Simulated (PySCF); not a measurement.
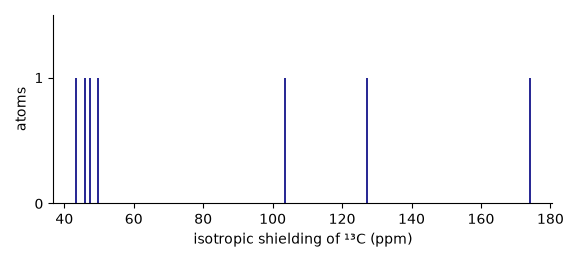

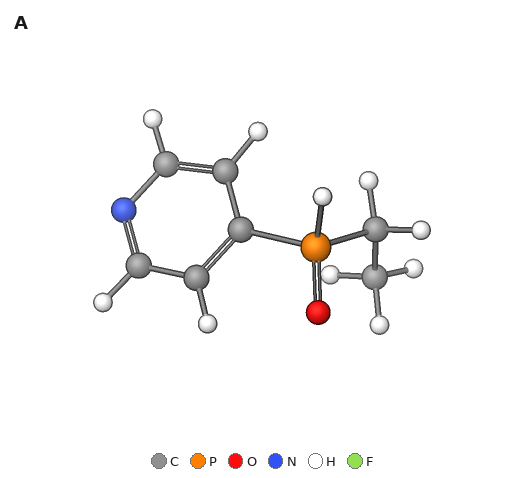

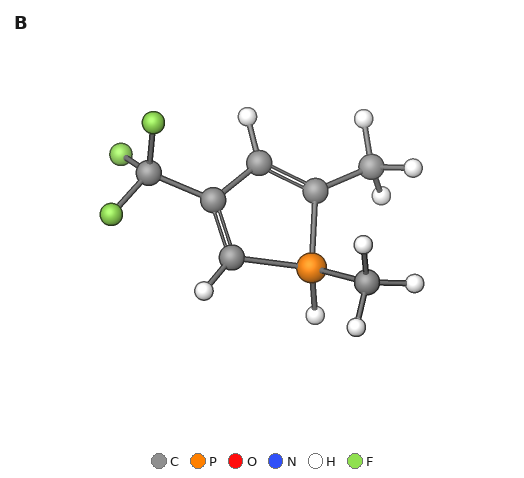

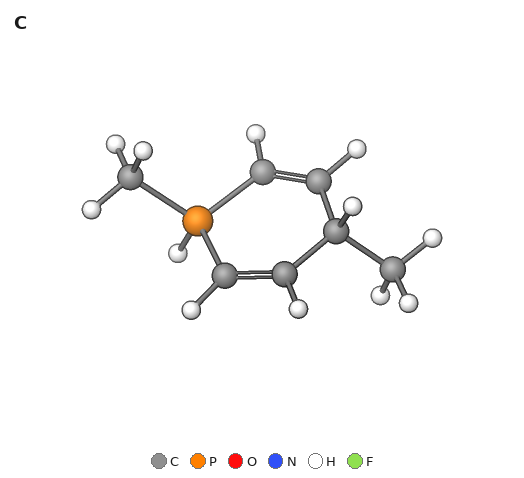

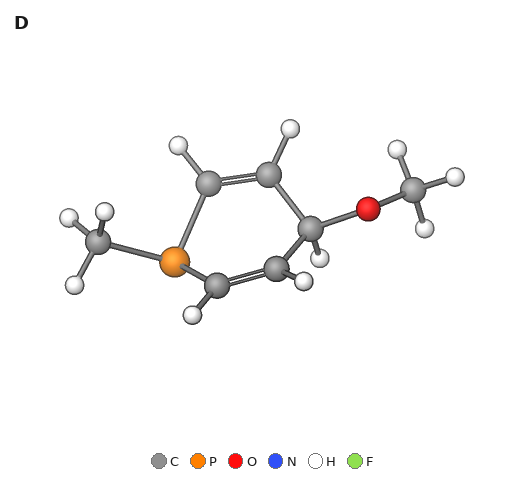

The sticks are computed shieldings of one of the molecules, for one fixed geometry (GFN2-xTB) with near-equal lines merged to their mean. Low shielding means a high chemical shift. Method: GIAO PBE0/pcSseg-1 NMR shielding, non-relativistic, gas phase (PySCF 2.14.0).

Question: Which molecule gives this pattern?

Answer: D, `COC1C=CP(C)C=C1`. Its 7 C atoms give lines at 43.3, 45.9, 47.5, 49.6, 103.5, 127.1, 174.0 ppm.

The geometry is semi-empirical. Around P such bond lengths and angles can be off by a tenth of an ångström or more and by several degrees, and values that hang on the shape move with them.

Timing: 4 timed runs behind this (PBE0/pcSseg-1 NMR shielding; inputs of 20 atoms) took 31 to 60 s of wall time each, on one thread of Arm Neoverse V1 or Arm Neoverse V2. The hosts were shared with other jobs.
